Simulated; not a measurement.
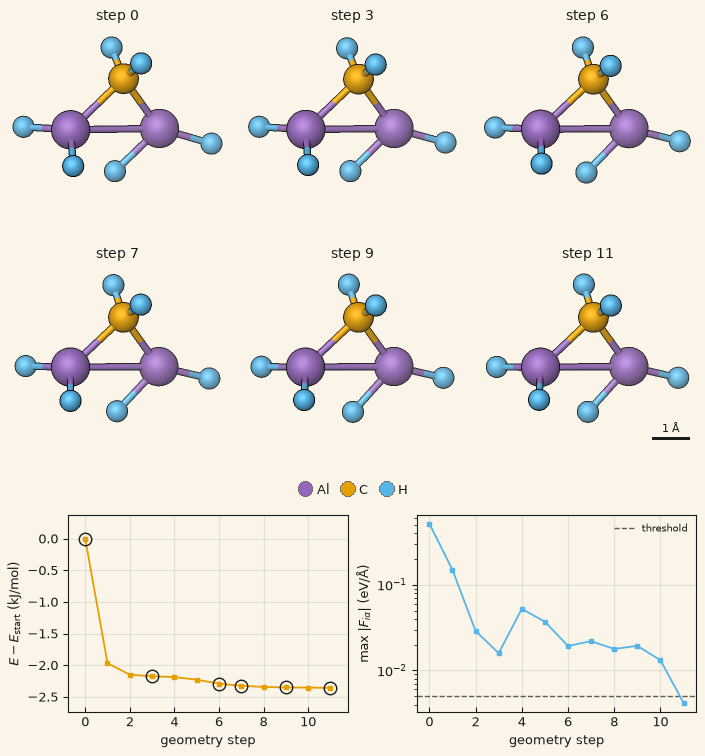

Frames of a relaxation of CH6Al2, marked on the history of the run. A ball-and-stick model, seen at a tilt.

Computed with RKS PBE0-D4/def2-TZVP. Set-up: force threshold 0.005 eV/Å; at most 200 steps.

What happens along the run?

An H atom moves most after the best rigid fit: 0.21 Å. Largest moves by element: H 0.21 Å, Al 0.02 Å, C 0.02 Å. Near-neighbour distances that change, for instance: Al–C 2.010 → 1.988 Å, Al–H 1.681 → 1.661 Å, Al–H 1.594 → 1.578 Å, Al–H 1.607 → 1.591 Å. Bond angles that change, for instance: Al–Al–H 108.0° → 112.8°, Al–Al–H 117.4° → 112.6°, Al–C–H 119.4° → 115.6°. After 11 geometry steps the energy has fallen by 2.36 kJ/mol. The largest force component goes from 0.51 to 0.0042 eV/Å. The run took 35 s on 2 threads of Arm Neoverse V2 (shared host). From step 0 to 3: an H atom moves most (0.04 Å), energy −2.17 kJ/mol. From step 3 to 6: an H atom moves most (0.07 Å), energy −0.12 kJ/mol. From step 6 to 7: an H atom moves most (0.05 Å), energy −0.03 kJ/mol. From step 7 to 9: H atoms move most (0.06 Å), energy −0.03 kJ/mol. From step 9 to 11: energy −0.01 kJ/mol.

```json
{"step": "0", "E − E(0), kJ/mol": "0.00", "largest force component, eV/Å": "0.5141"}
{"step": "1", "E − E(0), kJ/mol": "-1.97", "largest force component, eV/Å": "0.1489"}
{"step": "2", "E − E(0), kJ/mol": "-2.15", "largest force component, eV/Å": "0.0288"}
{"step": "3", "E − E(0), kJ/mol": "-2.17", "largest force component, eV/Å": "0.0159"}
{"step": "4", "E − E(0), kJ/mol": "-2.19", "largest force component, eV/Å": "0.0523"}
{"step": "5", "E − E(0), kJ/mol": "-2.23", "largest force component, eV/Å": "0.0370"}
{"step": "6", "E − E(0), kJ/mol": "-2.29", "largest force component, eV/Å": "0.0193"}
{"step": "7", "E − E(0), kJ/mol": "-2.33", "largest force component, eV/Å": "0.0219"}
{"step": "8", "E − E(0), kJ/mol": "-2.34", "largest force component, eV/Å": "0.0178"}
{"step": "9", "E − E(0), kJ/mol": "-2.35", "largest force component, eV/Å": "0.0194"}
{"step": "10", "E − E(0), kJ/mol": "-2.35", "largest force component, eV/Å": "0.0132"}
{"step": "11", "E − E(0), kJ/mol": "-2.36", "largest force component, eV/Å": "0.0042"}
```
